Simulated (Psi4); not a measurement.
## Excited-state calculation, with input and output: C$_{4}$H$_{6}$F$_{8}$O$_{3}$Ru

The run: excited-state calculation of C$_{4}$H$_{6}$F$_{8}$O$_{3}$Ru. Method and program: TDA (BHandH)/def2-SVP, RKS (Psi4 1.11).

The geometry comes from this level: GFN2-xTB.

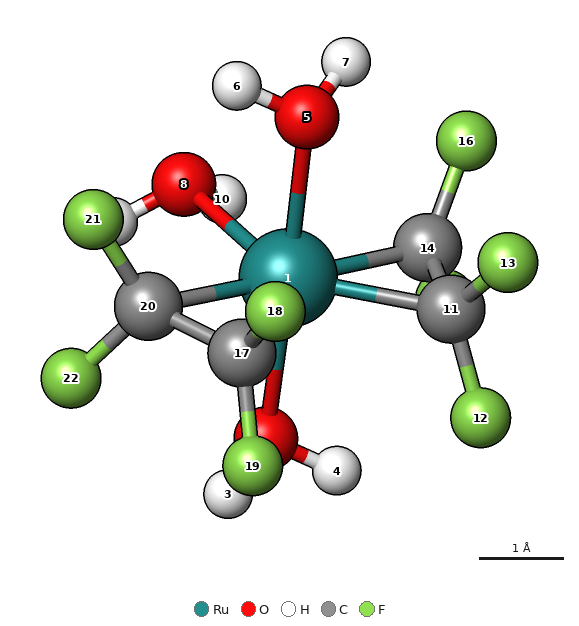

*The structure (ball-and-stick view, seen at a tilt; atoms are numbered from 1 in the order of the input). Sticks mark near contacts.*

Input (calc.py)
```python
import psi4

psi4.set_memory('3300 MB')
psi4.set_num_threads(1)
psi4.core.set_output_file('c4h6f8o3ru.out', False)

with open('c4h6f8o3ru.xyz') as f:
    atoms = ''.join(f.readlines()[2:])
molecule = psi4.geometry('0 1\n' + atoms + 'symmetry c1')

psi4.set_options({
    'basis': 'def2-SVP',
    'reference': 'rks',
    'tdscf_states': 8,
    'tdscf_tda': True,
    'tdscf_triplets': 'only',
    'basis_guess': 'STO-3G',
})

e_tot, wfn = psi4.energy("td-bhandh", return_wfn=True)
print(f'td-bhandh energy: {e_tot:.10f} Eh')
```

File c4h6f8o3ru.xyz
```
22
C4H6F8O3Ru
Ru    -0.007920     0.080350    -0.032230
O      0.198890    -1.951800    -0.998540
H     -0.523020    -2.542400    -0.734650
H      1.024970    -2.384980    -0.735290
O     -0.212350     2.104720     0.843930
H     -1.048450     2.535600     0.616220
H      0.514720     2.696850     0.604590
O     -0.087470     1.066280    -2.219920
H     -0.822080     0.639160    -2.674640
H      0.723310     0.791710    -2.662790
C      1.521320    -0.336040     1.192180
F      1.784850    -1.661230     1.363620
F      1.618360     0.301870     2.368950
C      1.969930     0.286690    -0.021380
F      2.729500    -0.465070    -0.882310
F      2.519860     1.537070     0.057320
C     -1.443160    -0.627870     1.171550
F     -1.678420    -0.022360     2.346170
F     -1.446650    -1.979110     1.341260
C     -1.988160    -0.102050    -0.048540
F     -2.771590     1.017690     0.023020
F     -2.576440    -0.985070    -0.918530
```

Run on 1 thread of Intel Xeon (Sapphire Rapids), 64 GiB of memory available, shared host.

Launch command:
```bash
python calc.py
```

The program's output
```
//>>>>>>>>>>>>>>>>>>>>>>>>>>>>>>>>>>>//
  //      Guess SCF, STO-3G Basis      //
  //<<<<<<<<<<<<<<<<<<<<<<<<<<<<<<<<<<<//

   => Loading Basis Set <=

    Name: STO-3G
    Role: ORBITAL
    Keyword: BASIS

         ---------------------------------------------------------
                           SCF Castup computation
         ---------------------------------------------------------
                                   SCF
                              RKS Reference
                        1 Threads,   3147 MiB Core
         ---------------------------------------------------------

  ==> Geometry <==

    Molecular point group: c1
    Full point group: C1

    Geometry (in Angstrom), charge = 0, multiplicity = 1:

       Center              X                  Y                   Z               Mass
    ------------   -----------------  -----------------  -----------------  -----------------
         RU          -0.012347310271     0.144344382496    -0.282036830071   101.904344100000
         O            0.194462689729    -1.887805617504    -1.248346830071    15.994914619570
         H           -0.527447310271    -2.478405617504    -0.984456830071     1.007825032230
         H            1.020542689729    -2.320985617504    -0.985096830071     1.007825032230
         O           -0.216777310271     2.168714382496     0.594123169929    15.994914619570
         H           -1.052877310271     2.599594382496     0.366413169929     1.007825032230
         H            0.510292689729     2.760844382496     0.354783169929     1.007825032230
         O           -0.091897310271     1.130274382496    -2.469726830071    15.994914619570
         H           -0.826507310271     0.703154382496    -2.924446830071     1.007825032230
         H            0.718882689729     0.855704382496    -2.912596830071     1.007825032230
         C            1.516892689729    -0.272045617504     0.942373169929    12.000000000000
         F            1.780422689729    -1.597235617504     1.113813169929    18.998403162730
         F            1.613932689729     0.365864382496     2.119143169929    18.998403162730
         C            1.965502689729     0.350684382496    -0.271186830071    12.000000000000
         F            2.725072689729    -0.401075617504    -1.132116830071    18.998403162730
         F            2.515432689729     1.601064382496    -0.192486830071    18.998403162730
         C           -1.447587310271    -0.563875617504     0.921743169929    12.000000000000
         F           -1.682847310271     0.041634382496     2.096363169929    18.998403162730
         F           -1.451077310271    -1.915115617504     1.091453169929    18.998403162730
         C           -1.992587310271    -0.038055617504    -0.298346830071    12.000000000000
         F           -2.776017310271     1.081684382496    -0.226786830071    18.998403162730
         F           -2.580867310271    -0.921075617504    -1.168336830071    18.998403162730

  Running in c1 symmetry.

  Rotational constants: A =      0.02008  B =      0.01328  C =      0.01239 [cm^-1]
  Rotational constants: A =    601.84510  B =    398.21342  C =    371.54806 [MHz]
  Nuclear repulsion = 2402.393715881558819

  Charge       = 0
  Multiplicity = 1
  Electrons    = 170
  Nalpha       = 85
  Nbeta        = 85

  ==> Algorithm <==

  SCF Algorithm Type is DF.
  DIIS enabled.
  MOM disabled.
  Fractional occupation disabled.
  Guess Type is SAD.
  Energy threshold   = 1.00e-06
  Density threshold  = 1.00e-06
  Integral threshold = 1.00e-12

  ==> Primary Basis <==

  Basis Set: STO-3G
    Blend: STO-3G
    Number of shells: 62
    Number of basis functions: 108
    Number of Cartesian functions: 110
    Spherical Harmonics?: true
    Max angular momentum: 2

  ==> DFT Potential <==

   => LibXC <=

    Version 7.1.2

   => Composite Functional: BHANDH <=

    BHandH Hyb-GGA Exchange-Correlation Functional

    Defined through Gaussian implementation.

    Deriv               =              1
    GGA                 =           TRUE
    Meta                =          FALSE

    Exchange Hybrid     =           TRUE
    MP2 Hybrid          =          FALSE

   => Exchange Functionals <=

    0.5000   Slater exchange

   => Exact (HF) Exchange <=

    0.5000               HF

   => Correlation Functionals <=

    1.0000   Lee, Yang & Parr

   => LibXC Density Thresholds  <==

    XC_HYB_GGA_XC_BHANDH:  1.00E-15

   => Molecular Quadrature <=

    Radial Scheme          =       TREUTLER
    Pruning Scheme         =           NONE
    Nuclear Scheme         =       TREUTLER

    Blocking Scheme        =         OCTREE
    BS radius alpha        =              1
    Pruning alpha          =              1
    Radial Points          =             75
    Spherical Points       =            302
    Total Points           =         458715
    Total Blocks           =           3383
    Max Points             =            256
    Max Functions          =             95
    Weights Tolerance      =       1.00E-15

   => Loading Basis Set <=

    Name: (STO-3G AUX)
    Role: JKFIT
    Keyword: DF_BASIS_SCF

  ==> Integral Setup <==

  DFHelper Memory: AOs need 0.140 GiB; user supplied 1.446 GiB.
  SCF_SUBTYPE=INCORE selected. In-core MEM_DF algorithm will be used.
  Using in-core AOs.

  ==> MemDFJK: Density-Fitted J/K Matrices <==

    J tasked:                   Yes
    K tasked:                   Yes
    wK tasked:                   No
    Memory [MiB]:              1480
    Algorithm:                 Core
    Schwarz Cutoff:           1E-12
    Mask sparsity (%):       8.5562
    Fitting Condition:        1E-10

   => Auxiliary Basis Set <=

  Basis Set: (STO-3G AUX)
    Blend: DEF2-UNIVERSAL-JKFIT
    Number of shells: 460
    Number of basis functions: 1510
    Number of Cartesian functions: 1883
    Spherical Harmonics?: true
    Max angular momentum: 6

  Cached 100.0% of DFT collocation blocks in 0.859 [GiB].

  Minimum eigenvalue in the overlap matrix is 1.4962262590E-01.
  Reciprocal condition number of the overlap matrix is 5.8547461532E-02.
    Using symmetric orthogonalization.

  ==> Pre-Iterations <==

  SCF Guess: Superposition of Atomic Densities via on-the-fly atomic UHF (no occupation information).

   -------------------------
    Irrep   Nso     Nmo
   -------------------------
     A        108     108
   -------------------------
    Total     108     108
   -------------------------

  ==> Iterations <==

                           Total Energy        Delta E     RMS |[F,P]|

   @DF-RKS iter SAD: -5650.36471228583832   -5.65036e+03   0.00000e+00
   @DF-RKS iter   1: -5652.81186226410136   -2.44715e+00   1.55899e-02 DIIS/ADIIS
   @DF-RKS iter   2: -5646.09692311368326    6.71494e+00   2.85733e-02 DIIS/ADIIS
   @DF-RKS iter   3: -5655.36274902990590   -9.26583e+00   2.15344e-03 DIIS/ADIIS
   @DF-RKS iter   4: -5655.38923081718985   -2.64818e-02   1.67037e-03 DIIS/ADIIS
   @DF-RKS iter   5: -5655.40607599500618   -1.68452e-02   8.38643e-04 DIIS/ADIIS
   @DF-RKS iter   6: -5655.41192214357488   -5.84615e-03   1.12354e-04 DIIS/ADIIS
   @DF-RKS iter   7: -5655.41202867968150   -1.06536e-04   2.59002e-05 DIIS
   @DF-RKS iter   8: -5655.41203681815205   -8.13847e-06   5.56208e-06 DIIS
   @DF-RKS iter   9: -5655.41203753548234   -7.17330e-07   3.55044e-06 DIIS
   @DF-RKS iter  10: -5655.41203796252012   -4.27038e-07   1.95676e-06 DIIS
   @DF-RKS iter  11: -5655.41203834899625   -3.86476e-07   1.18258e-06 DIIS
   @DF-RKS iter  12: -5655.41203847297402   -1.23978e-07   7.08541e-07 DIIS
  Energy and wave function converged.

  ==> Post-Iterations <==

   Electrons on quadrature grid:
      Ntotal   =  169.9998610002 ; deviation = -1.390e-04

    Orbital Energies [Eh]
    ---------------------

    Doubly Occupied:

       1A   -833.932410     2A   -122.109967     3A   -117.684411
       4A   -117.683415     5A   -117.680397     6A    -24.793320
       7A    -24.793288     8A    -24.792089     9A    -24.792074
      10A    -24.791465    11A    -24.791264    12A    -24.788283
      13A    -24.788181    14A    -20.668189    15A    -19.427340
      16A    -19.427030    17A    -19.425992    18A    -17.327509
      19A    -17.318931    20A    -17.316763    21A    -10.318406
      22A    -10.317963    23A    -10.309199    24A    -10.308781
      25A     -9.063478    26A     -9.054465    27A     -9.054095
      28A     -9.053911    29A     -9.042646    30A     -2.902789
      31A     -1.890514    32A     -1.877448    33A     -1.865577
      34A     -1.244953    35A     -1.243101    36A     -1.226327
      37A     -1.225678    38A     -1.181436    39A     -1.180004
      40A     -1.169506    41A     -1.169043    42A     -1.168749
      43A     -1.159248    44A     -1.156605    45A     -0.742636
      46A     -0.722597    47A     -0.620267    48A     -0.612564
      49A     -0.610483    50A     -0.526345    51A     -0.523489
      52A     -0.483859    53A     -0.468692    54A     -0.464862
      55A     -0.460861    56A     -0.451500    57A     -0.448414
      58A     -0.440177    59A     -0.435311    60A     -0.411719
      61A     -0.385207    62A     -0.382493    63A     -0.381902
      64A     -0.368051    65A     -0.362803    66A     -0.360975
      67A     -0.352458    68A     -0.298493    69A     -0.298281
      70A     -0.278024    71A     -0.275869    72A     -0.267608
      73A     -0.265946    74A     -0.259729    75A     -0.255435
      76A     -0.255235    77A     -0.251213    78A     -0.248719
      79A     -0.243926    80A     -0.140109    81A     -0.136803
      82A     -0.109242    83A     -0.095249    84A     -0.090223
      85A     -0.081558

    Virtual:

      86A      0.179438    87A      0.224735    88A      0.255715
      89A      0.327423    90A      0.356988    91A      0.373250
      92A      0.394321    93A      0.415447    94A      0.469602
      95A      0.476766    96A      0.480729    97A      0.487516
      98A      0.497127    99A      0.505837   100A      0.527493
     101A      0.531645   102A      0.566453   103A      0.610330
     104A      0.618978   105A      0.648502   106A      0.649244
     107A      0.704970   108A      0.709585

    Final Occupation by Irrep:
              A
    DOCC [    85 ]
    NA   [    85 ]
    NB   [    85 ]

  @DF-RKS Final Energy: -5655.41203847297402

   => Energetics <=

    Nuclear Repulsion Energy =           2402.3937158815588191
    One-Electron Energy =              -12507.5243290054950194
    Two-Electron Energy =                4576.3423625067307512
    DFT Exchange-Correlation Energy =    -126.6237878557683558
    Empirical Dispersion Energy =           0.0000000000000000
    VV10 Nonlocal Energy =                  0.0000000000000000
    Total Energy =                      -5655.4120384729740181

Computation Completed

  //>>>>>>>>>>>>>>>>>>>>>>>>>>>>>>>>>>>//
  //               BHANDH              //
  //<<<<<<<<<<<<<<<<<<<<<<<<<<<<<<<<<<<//

   => Loading Basis Set <=

    Name: DEF2-SVP
    Role: ORBITAL
    Keyword: BASIS

    !!!  WARNING: ECP capability is in beta. Please check occupations closely.  !!!

         ---------------------------------------------------------
                                   SCF
                              RKS Reference
                        1 Threads,   3147 MiB Core
         ---------------------------------------------------------

  ==> Geometry <==

    Molecular point group: c1
    Full point group: C1

    Geometry (in Angstrom), charge = 0, multiplicity = 1:

       Center              X                  Y                   Z               Mass
    ------------   -----------------  -----------------  -----------------  -----------------
         RU          -0.012347310271     0.144344382496    -0.282036830071   101.904344100000
         O            0.194462689729    -1.887805617504    -1.248346830071    15.994914619570
         H           -0.527447310271    -2.478405617504    -0.984456830071     1.007825032230
         H            1.020542689729    -2.320985617504    -0.985096830071     1.007825032230
         O           -0.216777310271     2.168714382496     0.594123169929    15.994914619570
         H           -1.052877310271     2.599594382496     0.366413169929     1.007825032230
         H            0.510292689729     2.760844382496     0.354783169929     1.007825032230
         O           -0.091897310271     1.130274382496    -2.469726830071    15.994914619570
         H           -0.826507310271     0.703154382496    -2.924446830071     1.007825032230
         H            0.718882689729     0.855704382496    -2.912596830071     1.007825032230
         C            1.516892689729    -0.272045617504     0.942373169929    12.000000000000
         F            1.780422689729    -1.597235617504     1.113813169929    18.998403162730
         F            1.613932689729     0.365864382496     2.119143169929    18.998403162730
         C            1.965502689729     0.350684382496    -0.271186830071    12.000000000000
         F            2.725072689729    -0.401075617504    -1.132116830071    18.998403162730
         F            2.515432689729     1.601064382496    -0.192486830071    18.998403162730
         C           -1.447587310271    -0.563875617504     0.921743169929    12.000000000000
         F           -1.682847310271     0.041634382496     2.096363169929    18.998403162730
         F           -1.451077310271    -1.915115617504     1.091453169929    18.998403162730
         C           -1.992587310271    -0.038055617504    -0.298346830071    12.000000000000
         F           -2.776017310271     1.081684382496    -0.226786830071    18.998403162730
         F           -2.580867310271    -0.921075617504    -1.168336830071    18.998403162730

  Running in c1 symmetry.

  Rotational constants: A =      0.02008  B =      0.01328  C =      0.01239 [cm^-1]
  Rotational constants: A =    601.84510  B =    398.21342  C =    371.54806 [MHz]
  Nuclear repulsion = 1669.213451318432590

  Charge       = 0
  Multiplicity = 1
  Electrons    = 142
  Nalpha       = 71
  Nbeta        = 71

  ==> Algorithm <==

  SCF Algorithm Type is DF.
  DIIS enabled.
  MOM disabled.
  Fractional occupation disabled.
  Guess Type is SAD.
  Energy threshold   = 1.00e-06
  Density threshold  = 1.00e-06
  Integral threshold = 1.00e-12

  ==> Primary Basis <==

  Basis Set: DEF2-SVP
    Blend: DEF2-SVP
    Number of shells: 119
    Number of basis functions: 271
    Number of Cartesian functions: 291
    Spherical Harmonics?: true
    Max angular momentum: 3

  Core potential: DEF2-SVP
    Number of shells: 4
    Number of ECP primitives: 14
    Number of ECP core electrons: 28
    Max angular momentum: 3

  ==> DFT Potential <==

   => LibXC <=

    Version 7.1.2

   => Composite Functional: BHANDH <=

    BHandH Hyb-GGA Exchange-Correlation Functional

    Defined through Gaussian implementation.

    Deriv               =              1
    GGA                 =           TRUE
    Meta                =          FALSE

    Exchange Hybrid     =           TRUE
    MP2 Hybrid          =          FALSE

   => Exchange Functionals <=

    0.5000   Slater exchange

   => Exact (HF) Exchange <=

    0.5000               HF

   => Correlation Functionals <=

    1.0000   Lee, Yang & Parr

   => LibXC Density Thresholds  <==

    XC_HYB_GGA_XC_BHANDH:  1.00E-15

   => Molecular Quadrature <=

    Radial Scheme          =       TREUTLER
    Pruning Scheme         =           NONE
    Nuclear Scheme         =       TREUTLER

    Blocking Scheme        =         OCTREE
    BS radius alpha        =              1
    Pruning alpha          =              1
    Radial Points          =             75
    Spherical Points       =            302
    Total Points           =         460122
    Total Blocks           =           3397
    Max Points             =            256
    Max Functions          =            235
    Weights Tolerance      =       1.00E-15

   => Loading Basis Set <=

    Name: (DEF2-SVP AUX)
    Role: JKFIT
    Keyword: DF_BASIS_SCF

  Computing basis projection from STO-3G to DEF2-SVP
```

Standard output
```
psi4.driver.p4util.exceptions.ValidationError: Projecting from basis (STO-3G) with (0) ECP electrons to basis (DEF2-SVP) with (28) ECP electrons will be a disaster. Select a compatible cast-up basis with `set guess_basis YOUR_BASIS_HERE`.
```

Outcome

- outcome: refused by the program

What went wrong

Settings chosen away from the usual ones: basis_guess set to STO-3G. The program refused the input: “psi4.driver.p4util.exceptions.ValidationError: Projecting from basis (STO-3G) with (0) ECP electrons to basis (DEF2-SVP) with (28) ECP electrons will be a disaster. Select a compatible cast-up basis with `set guess_basis YOUR_BASIS_HERE`.”

The Psi4 run behind this (22 atoms in its input) lasted 34 s of wall time on one thread of Intel Xeon Platinum 8488C (Sapphire Rapids). The machine was shared with other jobs.
